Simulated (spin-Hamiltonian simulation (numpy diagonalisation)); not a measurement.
# A spin-3/2 vacancy: resonance fields against angle

Each point is a computed resonance of a vacancy with spin 3/2 at 34 GHz for one direction of the field in the zx plane; larger points absorb more strongly. Spin S = 3/2; g = 2.0026; D = −5.22 MHz; E = −0.522 MHz. Nuclei are left out.

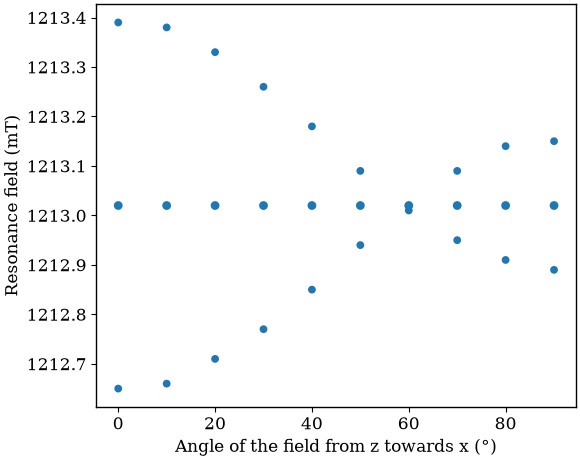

A spin of 3/2 has three allowed transitions in a strong field. With the field along z the lines run from 1212.7 to 1213.4 mT.
